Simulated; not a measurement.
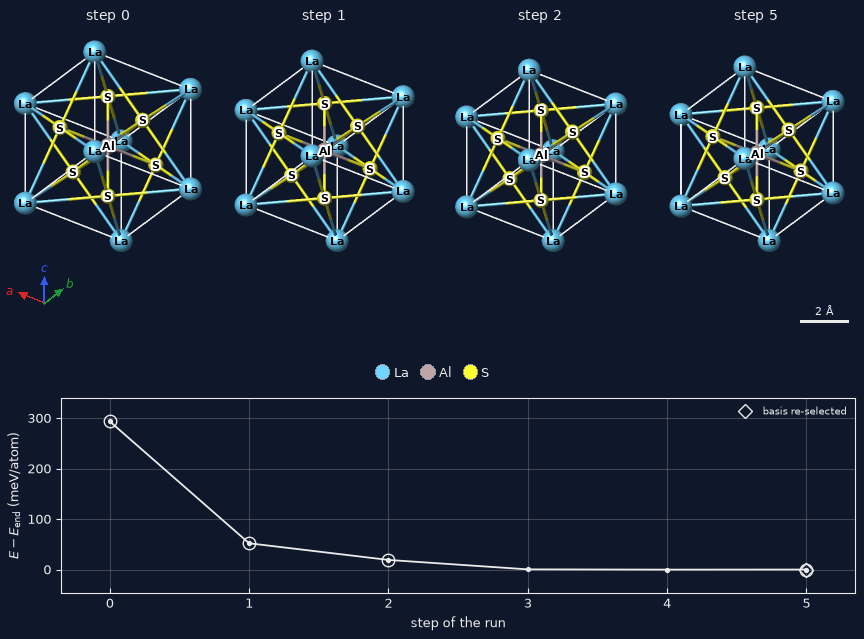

Frames of a relaxation of a crystal of LaAlS3 (built on the KZnF3-221 type type), marked on the history of the run. The picture is a ball-and-stick view of the cell of the calculation, seen from a free direction.

Computed with DFT, PBEsol, plane waves, PAW.

The input:
```yaml
crystal:
  lattice:
    - [5.02477076, 0.0, 0.0]
    - [0.0, 5.02477076, 0.0]
    - [0.0, 0.0, 5.02477076]
  atoms:
    - { symbol: La, position: [0.0, 0.0, 0.0] }
    - { symbol: Al, position: [0.5, 0.5, 0.5] }
    - { symbol: S, position: [0.0, 0.5, 0.5] }
    - { symbol: S, position: [0.5, 0.0, 0.5] }
    - { symbol: S, position: [0.5, 0.5, 0.0] }
kpoints:
  mp_grid: { grid: [4, 4, 4] }
hamiltonian:
  xc: pbesol
scf:
  occupations: { method: fermi_dirac, width: 0.03 }
relax:
  f_tol: 0.01
  cell: {}
  max_steps: 120
```

Command:
```bash
dft run input.yaml --threads 2 --pin off --max-ram 2211MiB --backend cpu --events-out ev --progress --plain --runs-dir out
```

### Describe the path.

The atoms keep their places relative to the cell (all moves are under 0.005 Å). The drawn cell changes as follows: a = b = c 5.025 → 4.624 Å (−8.0 %); the volume changes by −22.1 %. Among the contacts that change: La1–S3 3.553 → 3.270 Å, Al2–S3 2.512 → 2.312 Å. The space group stays Pm-3m (No. 221). After 4 accepted moves (5 points after the start) the energy has fallen by 293 meV per atom. All forces vanish by symmetry, so only the cell relaxes. The pressure goes from −13.47 to −0.01 GPa. At 1 point the geometry stayed and the basis and grid were re-selected for the new cell (energy shift of 0.2 meV per atom at most each time). The run took 37 s on 2 threads of Intel(R) Xeon(R) Processor @ 2.50GHz (Skylake/Cascade Lake) (shared host), peak memory 0.41 GiB. Energy changes below include the shifts from bases selected anew. From step 0 to 1: volume −13.9 %, energy −241 meV per atom. From step 1 to 2: volume −14.5 %, energy −33.0 meV per atom. From step 2 to 5: volume +5.9 %, energy −19.0 meV per atom.
